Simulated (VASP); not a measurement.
## Run report: Sb2Te3O2, geometry relaxation (part 1 of 4)

Sb2Te3O2 (P-3m1, 7 atoms in the cell), computed with Kohn-Sham DFT of a periodic cell, PBE, VASP PAW PBE potentials, recommended, no spin polarisation (VASP 6.6.1).

The structure was built on a prototype by a generator; it need not be a known phase.

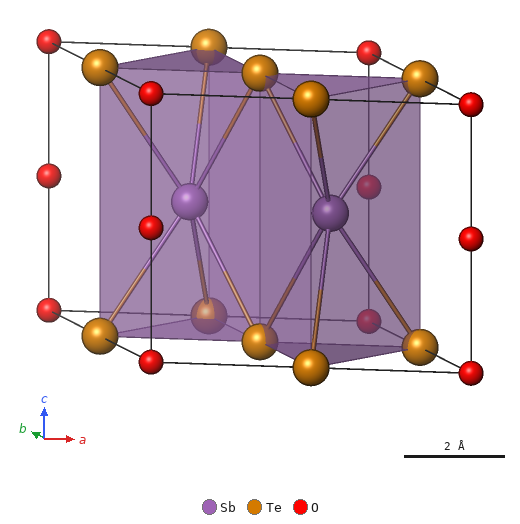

*The starting structure (polyhedral view of the cell of the calculation, seen slightly off an axis; polyhedra are completed across the faces of the cell).*

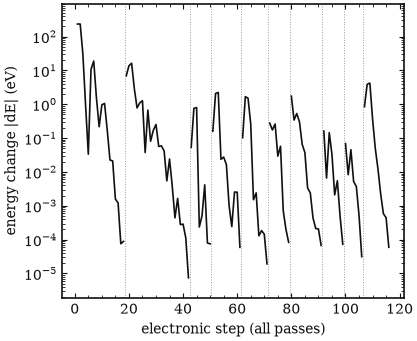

*Convergence of the self-consistent field: energy change |dE| against the electronic step. Each stretch between dotted lines is the SCF of one geometry step of a relaxation.*

The 10 ionic steps take 7 to 24 electronic steps each. The density is held fixed in the first few steps, and dE rises again when its update begins.

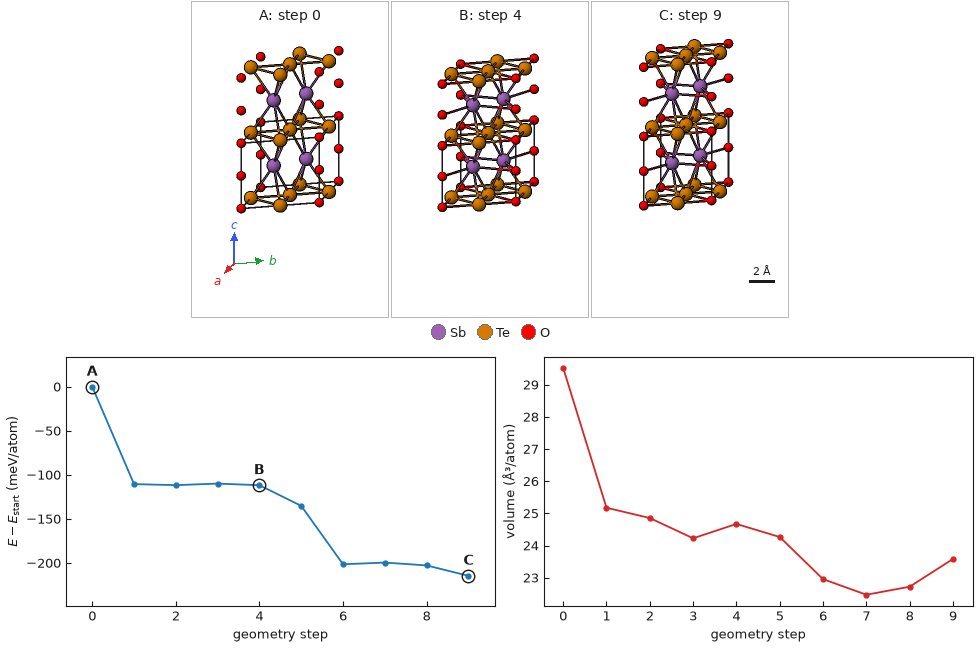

*Frames of the relaxation (ball-and-stick view of the cell of the calculation, repeated 1 × 1 × 2, seen slightly off an axis) above the curves, on which the letters mark them (steps are counted from 0).*

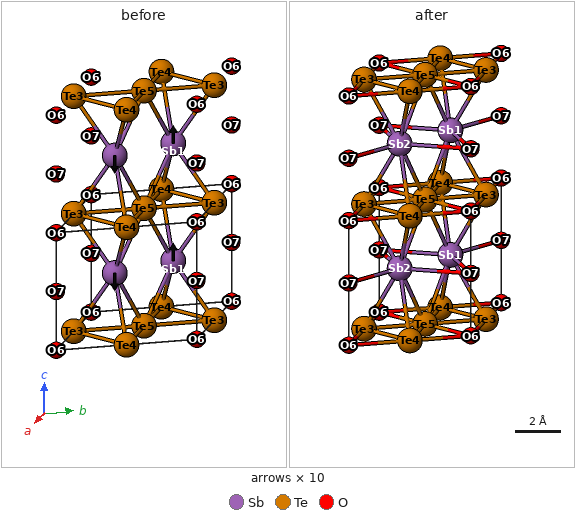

*Before (left) and after (right) the relaxation, at one scale (ball-and-stick view of the cell of the calculation, repeated 1 × 1 × 2, seen slightly off an axis). The black arrows give the displacements (without the part carried along by the change of the cell), magnified 10 times.*

The energy falls by 215 meV per atom in 9 geometry steps. The largest force component goes from 0.038 to 0.015 eV/Å. The largest moves relative to the cell, 0.086 Å, are those of Sb1 and Sb2. Te and O stay in place. The drawn cell changes as follows: a = b 6.591 → 5.721 Å (−13.2 %), c 5.493 → 5.824 Å (+6.0 %); the volume changes by −20.1 %. Among the contacts that change: Sb1–O7 3.807 → 3.303 Å, Te3–Te4 3.296 → 2.861 Å, Te3–O6 3.296 → 2.861 Å, Sb1–Te3 3.261 → 3.333 Å. Among the angles that change: Te3–Sb1–Te3 110.5° → 120.9°, Te3–Sb1–Te4 60.7° → 50.8°, Te3–Sb1–Te4 57.6° → 50.4°. The space group stays P-3m1 (No. 164). (Atoms are counted from 1 in the order of the input.)

The input and output of the run follow.

INCAR:
```
ALGO = Fast
EDIFF = 1E-4
EDIFFG = -0.08
ENCUT = 520
GGA = PE
IBRION = 2
ISIF = 3
ISMEAR = 0
LASPH = True
LCHARG = False
LREAL = False
LWAVE = False
NELM = 60
NSW = 24
PREC = Normal
SIGMA = 0.15
```

KPOINTS:
```
k-points
0
Gamma
  3 3 3
```

POSCAR:
```
Sb2Te3O2
1.0
    6.5914564500      0.0000000000      0.0000000000
   -3.2957282200      5.7083687300      0.0000000000
    0.0000000000      0.0000000000      5.4925579000
Sb Te O
2 3 2
Direct
    0.3333333300      0.6666666700      0.4822740600
    0.6666666700      0.3333333300      0.5177259400
    0.5000000000      0.0000000000      0.0000000000
    0.0000000000      0.5000000000      0.0000000000
    0.5000000000      0.5000000000      0.0000000000
    0.0000000000      0.0000000000      0.0000000000
    0.0000000000      0.0000000000      0.5000000000
```

Launched with:
```bash
cat potpaw_PBE.64/Sb/POTCAR potpaw_PBE.64/Te/POTCAR potpaw_PBE.64/O/POTCAR > POTCAR
mpirun -np 1 vasp_std > vasp.out
```

OSZICAR:
```
N       E                     dE             d eps       ncg     rms          rms(c)
DAV:   1     0.234636587770E+03    0.23464E+03   -0.14881E+04   336   0.135E+03
DAV:   2    -0.262593443092E+00   -0.23490E+03   -0.23181E+03   456   0.224E+02
DAV:   3    -0.299929480680E+02   -0.29730E+02   -0.29164E+02   440   0.825E+01
DAV:   4    -0.308937181135E+02   -0.90077E+00   -0.89949E+00   392   0.162E+01
DAV:   5    -0.309272133012E+02   -0.33495E-01   -0.33317E-01   536   0.264E+00    0.197E+01
RMM:   6    -0.417496863006E+02   -0.10822E+02   -0.32720E+01   342   0.183E+01    0.322E+01
RMM:   7    -0.228283096609E+02    0.18921E+02   -0.13853E+01   336   0.174E+01    0.190E+01
RMM:   8    -0.212875899084E+02    0.15407E+01   -0.23173E+00   336   0.754E+00    0.758E+00
RMM:   9    -0.210703881839E+02    0.21720E+00   -0.79488E-01   362   0.313E+00    0.809E+00
RMM:  10    -0.220321862779E+02   -0.96180E+00   -0.18417E+00   403   0.529E+00    0.105E+01
RMM:  11    -0.209742551389E+02    0.10579E+01   -0.91664E-01   401   0.310E+00    0.560E+00
RMM:  12    -0.208042954737E+02    0.16996E+00   -0.14683E-01   344   0.174E+00    0.116E+00
RMM:  13    -0.208268776963E+02   -0.22582E-01   -0.77891E-02   387   0.690E-01    0.198E+00
RMM:  14    -0.208057208412E+02    0.21157E-01   -0.18569E-02   358   0.494E-01    0.297E-01
RMM:  15    -0.208073090677E+02   -0.15882E-02   -0.94910E-03   370   0.296E-01    0.569E-01
RMM:  16    -0.208060927428E+02    0.12163E-02   -0.27364E-03   369   0.173E-01    0.234E-01
RMM:  17    -0.208061685090E+02   -0.75766E-04   -0.12805E-03   290   0.112E-01    0.215E-01
RMM:  18    -0.208062573271E+02   -0.88818E-04   -0.45026E-04   224   0.592E-02
   1 F= -.20806257E+02 E0= -.20734204E+02  d E =-.208063E+02
       N       E                     dE             d eps       ncg     rms          rms(c)
DAV:   1    -0.276858094806E+02   -0.68796E+01   -0.11456E+02   336   0.603E+01    0.239E+01
RMM:   2    -0.413733614854E+02   -0.13688E+02   -0.86088E+01   341   0.408E+01    0.209E+01
RMM:   3    -0.250686615935E+02    0.16305E+02   -0.92658E+00   336   0.147E+01    0.135E+01
RMM:   4    -0.221807331751E+02    0.28879E+01   -0.59342E+00   339   0.988E+00    0.813E+00
RMM:   5    -0.229587245151E+02   -0.77799E+00   -0.15238E+00   356   0.423E+00    0.134E+01
RMM:   6    -0.240561890914E+02   -0.10975E+01   -0.50636E+00   415   0.935E+00    0.129E+01
RMM:   7    -0.227871642188E+02    0.12690E+01   -0.25634E-01   341   0.247E+00    0.107E+01
RMM:   8    -0.228246364375E+02   -0.37472E-01   -0.24726E+00   461   0.510E+00    0.154E+01
RMM:   9    -0.221521847545E+02    0.67245E+00   -0.23175E-01   374   0.157E+00    0.919E+00
RMM:  10    -0.220709917902E+02    0.81193E-01   -0.77249E-02   396   0.718E-01    0.836E+00
RMM:  11    -0.219010322846E+02    0.16996E+00   -0.25416E-02   371   0.630E-01    0.742E+00
RMM:  12    -0.216483162738E+02    0.25272E+00   -0.58884E-01   512   0.234E+00    0.279E+00
RMM:  13    -0.217051318014E+02   -0.56816E-01   -0.75573E-02   412   0.743E-01    0.409E+00
RMM:  14    -0.216459911667E+02    0.59141E-01   -0.52828E-03   343   0.324E-01    0.306E+00
RMM:  15    -0.216041879525E+02    0.41803E-01   -0.10658E-02   383   0.317E-01    0.184E+00
RMM:  16    -0.216096517539E+02   -0.54638E-02   -0.81916E-04   292   0.118E-01    0.205E+00
RMM:  17    -0.215855508729E+02    0.24101E-01   -0.95177E-03   451   0.268E-01    0.918E-01
RMM:  18    -0.215817068605E+02    0.38440E-02   -0.40016E-03   343   0.155E-01    0.515E-01
RMM:  19    -0.215821465815E+02   -0.43972E-03   -0.36173E-04   223   0.785E-02    0.582E-01
RMM:  20    -0.215804886627E+02    0.16579E-02   -0.72312E-04   244   0.696E-02    0.325E-01
RMM:  21    -0.215802100800E+02    0.27858E-03   -0.22359E-04   193   0.351E-02    0.247E-01
RMM:  22    -0.215799221150E+02    0.28796E-03   -0.24701E-04   193   0.412E-02    0.146E-01
RMM:  23    -0.215798086280E+02    0.11349E-03   -0.22461E-04   187   0.339E-02    0.300E-02
RMM:  24    -0.215798160492E+02   -0.74212E-05   -0.39281E-05    91   0.180E-02
   2 F= -.21579816E+02 E0= -.21511161E+02  d E =-.773559E+00
       N       E                     dE             d eps       ncg     rms          rms(c)
DAV:   1    -0.216334406955E+02   -0.53632E-01   -0.73717E-01   352   0.460E+00    0.261E+00
RMM:   2    -0.223910263805E+02   -0.75759E+00   -0.11075E+00   338   0.425E+00    0.797E+00
RMM:   3    -0.215919453049E+02    0.79908E+00   -0.32531E-01   337   0.248E+00    0.116E+00
RMM:   4    -0.215917090912E+02    0.23621E-03   -0.61588E-02   338   0.106E+00    0.740E-01
RMM:   5    -0.215922188388E+02   -0.50975E-03   -0.27910E-02   355   0.495E-01    0.836E-01
RMM:   6    -0.215880532670E+02    0.41656E-02   -0.60921E-03   342   0.338E-01    0.129E-01
RMM:   7    -0.215879737382E+02    0.79529E-04   -0.18750E-03   323   0.182E-01    0.148E-01
RMM:   8    -0.215880488808E+02   -0.75143E-04   -0.56123E-04   236   0.708E-02
   3 F= -.21588049E+02 E0= -.21519487E+02  d E =-.781792E+00
       N       E                     dE             d eps       ncg     rms          rms(c)
DAV:   1    -0.217475407616E+02   -0.15957E+00   -0.28378E+00   336   0.926E+00    0.487E+00
RMM:   2    -0.238335535780E+02   -0.20860E+01   -0.37842E+00   338   0.835E+00    0.133E+01
RMM:   3    -0.215972462622E+02    0.22363E+01   -0.10140E+00   337   0.444E+00    0.225E+00
RMM:   4    -0.216209292390E+02   -0.23683E-01   -0.26012E-01   338   0.195E+00    0.288E+00
RMM:   5    -0.215933825232E+02    0.27547E-01   -0.75523E-02   345   0.939E-01    0.169E+00
RMM:   6    -0.215768914294E+02    0.16491E-01   -0.22078E-02   339   0.684E-01    0.428E-01
RMM:   7    -0.215758763697E+02    0.10151E-02   -0.76615E-03   346   0.421E-01    0.385E-01
RMM:   8    -0.215756333337E+02    0.24304E-03   -0.24661E-03   297   0.150E-01    0.280E-01
RMM:   9    -0.215781863385E+02   -0.25530E-02   -0.93532E-04   278   0.126E-01    0.657E-01
RMM:  10    -0.215756671365E+02    0.25192E-02   -0.13410E-03   334   0.122E-01    0.143E-01
RMM:  11    -0.215756076332E+02    0.59503E-04   -0.19208E-04   206   0.665E-02
   4 F= -.21575608E+02 E0= -.21507335E+02  d E =-.769350E+00
       N       E                     dE             d eps       ncg     rms          rms(c)
DAV:   1    -0.216785478005E+02   -0.10288E+00   -0.14475E+00   336   0.651E+00    0.369E+00
RMM:   2    -0.233608501478E+02   -0.16823E+01   -0.14770E+00   340   0.456E+00    0.151E+01
RMM:   3    -0.218505469918E+02    0.15103E+01   -0.71002E-01   341   0.351E+00    0.648E+00
RMM:   4    -0.215922665428E+02    0.25828E+00   -0.19209E-01   339   0.192E+00    0.888E-01
RMM:   5    -0.215907516826E+02    0.15149E-02   -0.31815E-02   355   0.660E-01    0.404E-01
RMM:   6    -0.215883457055E+02    0.24060E-02   -0.96066E-03   341   0.440E-01    0.205E-01
RMM:   7    -0.215884757447E+02   -0.13004E-03   -0.30409E-03   357   0.189E-01    0.252E-01
RMM:   8    -0.215886612251E+02   -0.18548E-03   -0.71918E-04   271   0.108E-01    0.458E-01
RMM:   9    -0.215885166853E+02    0.14454E-03   -0.62163E-04   250   0.128E-01    0.996E-02
RMM:  10    -0.215884973992E+02    0.19286E-04   -0.90842E-05   180   0.440E-02
   5 F= -.21588497E+02 E0= -.21520214E+02  d E =-.782240E+00
       N       E                     dE             d eps       ncg     rms          rms(c)
DAV:   1    -0.218668871961E+02   -0.27837E+00   -0.88223E+00   336   0.179E+01    0.213E+00
RMM:   2    -0.220413552998E+02   -0.17447E+00   -0.40022E-01   339   0.309E+00    0.655E+00
RMM:   3    -0.217809271149E+02    0.26043E+00   -0.19582E-01   345   0.201E+00    0.112E+00
RMM:   4    -0.218103256452E+02   -0.29399E-01   -0.10923E-01   341   0.165E+00    0.278E+00
RMM:   5    -0.217530687312E+02    0.57257E-01   -0.26639E-02   350   0.725E-01    0.403E-01
RMM:   6    -0.217523461415E+02    0.72259E-03   -0.16002E-02   379   0.394E-01    0.260E-01
RMM:   7    -0.217525481501E+02   -0.20201E-03   -0.30802E-03   388   0.190E-01    0.171E-01
RMM:   8    -0.217526316519E+02   -0.83502E-04   -0.91197E-04   254   0.101E-01
   6 F= -.21752632E+02 E0= -.21676528E+02  d E =-.164134E+00
       N       E                     dE             d eps       ncg     rms          rms(c)
DAV:   1    -0.234908933501E+02   -0.17383E+01   -0.81904E+01   336   0.558E+01    0.804E+00
RMM:   2    -0.231484237040E+02    0.34247E+00   -0.33980E+00   345   0.911E+00    0.105E+01
RMM:   3    -0.226142325351E+02    0.53419E+00   -0.18312E+00   359   0.591E+00    0.395E+00
RMM:   4    -0.223125571710E+02    0.30168E+00   -0.58067E-01   346   0.406E+00    0.275E+00
RMM:   5    -0.222471602692E+02    0.65397E-01   -0.37006E-01   381   0.184E+00    0.199E+00
RMM:   6    -0.222099640043E+02    0.37196E-01   -0.16593E-01   365   0.153E+00    0.733E-01
RMM:   7    -0.222133217356E+02   -0.33577E-02   -0.69754E-02   384   0.754E-01    0.394E-01
RMM:   8    -0.222157245951E+02   -0.24029E-02   -0.21435E-02   400   0.374E-01    0.258E-01
RMM:   9    -0.222161608445E+02   -0.43625E-03   -0.10654E-02   382   0.259E-01    0.120E-01
RMM:  10    -0.222163740965E+02   -0.21325E-03   -0.34818E-03   284   0.109E-01    0.477E-02
RMM:  11    -0.222165808978E+02   -0.20680E-03   -0.23000E-03   233   0.530E-02    0.352E-02
RMM:  12    -0.222166484453E+02   -0.67547E-04   -0.82825E-04   193   0.376E-02
   7 F= -.22216648E+02 E0= -.22192686E+02  d E =-.628151E+00
       N       E                     dE             d eps       ncg     rms          rms(c)
DAV:   1    -0.223778891586E+02   -0.16131E+00   -0.10395E+01   384   0.198E+01    0.377E+00
RMM:   2    -0.223844733918E+02   -0.65842E-02   -0.71906E-01   342   0.414E+00    0.350E+00
RMM:   3    -0.222388920548E+02    0.14558E+00   -0.27517E-01   343   0.244E+00    0.132E+00
RMM:   4    -0.222060157495E+02    0.32876E-01   -0.76538E-02   358   0.116E+00    0.500E-01
RMM:   5    -0.222081165828E+02   -0.21008E-02   -0.30406E-02   349   0.903E-01    0.870E-01
RMM:   6    -0.222026073610E+02    0.55092E-02   -0.12585E-02   370   0.407E-01    0.174E-01
RMM:   7    -0.222030934952E+02   -0.48613E-03   -0.41561E-03   350   0.191E-01    0.101E-01
RMM:   8    -0.222031664736E+02   -0.72978E-04   -0.75868E-04   250   0.105E-01
   8 F= -.22203166E+02 E0= -.22176464E+02  d E =-.614669E+00
       N       E                     dE             d eps       ncg     rms          rms(c)
DAV:   1    -0.222721603248E+02   -0.69067E-01   -0.27058E+00   368   0.101E+01    0.174E+00
RMM:   2    -0.222804590816E+02   -0.82988E-02   -0.18395E-01   342   0.208E+00    0.207E+00
RMM:   3    -0.222350136575E+02    0.45445E-01   -0.69642E-02   344   0.124E+00    0.637E-01
RMM:   4    -0.222298143813E+02    0.51993E-02   -0.31058E-02   337   0.910E-01    0.565E-01
RMM:   5    -0.222260637717E+02    0.37506E-02   -0.10184E-02   363   0.356E-01    0.195E-01
RMM:   6    -0.222255453245E+02    0.51845E-03   -0.19278E-03   352   0.206E-01    0.732E-02
RMM:   7    -0.222255768340E+02   -0.31510E-04   -0.69349E-04   251   0.982E-02
   9 F= -.22225577E+02 E0= -.22202748E+02  d E =-.637079E+00
       N       E                     dE             d eps       ncg     rms          rms(c)
DAV:   1    -0.230711704904E+02   -0.84563E+00   -0.16863E+01   352   0.233E+01    0.736E+00
RMM:   2    -0.269631235457E+02   -0.38920E+01   -0.69184E+00   349   0.978E+00    0.227E+01
RMM:   3    -0.227378361664E+02    0.42253E+01   -0.30996E+00   343   0.726E+00    0.733E+00
RMM:   4    -0.223692083338E+02    0.36863E+00   -0.90676E-01   343   0.397E+00    0.183E+00
RMM:   5    -0.223194853493E+02    0.49723E-01   -0.12229E-01   358   0.149E+00    0.958E-01
RMM:   6    -0.223073154154E+02    0.12170E-01   -0.73308E-02   353   0.110E+00    0.589E-01
RMM:   7    -0.223095317061E+02   -0.22163E-02   -0.17010E-02   400   0.447E-01    0.716E-01
RMM:   8    -0.223089470971E+02    0.58461E-03   -0.80075E-03   383   0.275E-01    0.632E-01
RMM:   9    -0.223085008033E+02    0.44629E-03   -0.25191E-03   355   0.200E-01    0.403E-01
RMM:  10    -0.223084412992E+02    0.59504E-04   -0.95569E-04   258   0.943E-02
  10 F= -.22308441E+02 E0= -.22277651E+02  d E =-.828645E-01
```

Parts of OUTCAR:
```
EDIFF = 1E-4
   EDIFFG = -0.08
   ENCUT = 520
   GGA = PE
   IBRION = 2
   ISIF = 3
   ISMEAR = 0
   LASPH = True
   LREAL = False
   NELM = 60
   NSW = 24
   PREC = Normal

 ion  position               nearest neighbor table
   1  0.333  0.667  0.482-   3 3.26   4 3.26   5 3.26   3 3.42   4 3.42   5 3.42
   2  0.667  0.333  0.518-   3 3.26   4 3.26   5 3.26   3 3.42   4 3.42   5 3.42
   3  0.500  0.000  0.000-   1 3.26   2 3.26   5 3.30   5 3.30   4 3.30   4 3.30   2 3.42   1 3.42

   4  0.000  0.500  0.000-   1 3.26   2 3.26   3 3.30   3 3.30   5 3.30   5 3.30   2 3.42   1 3.42

   5  0.500  0.500  0.000-   1 3.26   2 3.26   3 3.30   3 3.30   4 3.30   4 3.30   2 3.42   1 3.42

   6  0.000  0.000  0.000-
   7  0.000  0.000  0.500-

  LATTYP: Found a hexagonal cell.
 ALAT       =     6.5914564500
 C/A-ratio  =     0.8332844102

  Lattice vectors:

 A1 = (   6.5914564500,   0.0000000000,   0.0000000000)
 A2 = (  -3.2957282200,   5.7083687300,   0.0000000000)
 A3 = (   0.0000000000,   0.0000000000,   5.4925579000)

Analysis of symmetry for initial positions (statically):
=====================================================================
 Subroutine PRICEL returns:
 Original cell was already a primitive cell.
```

Run time: the PBE cell relaxation behind this (7 atoms in its input) took 2.1 min of wall time on one MPI rank of AMD EPYC 9R45 (Zen 5). The host was shared, so the time is rough.
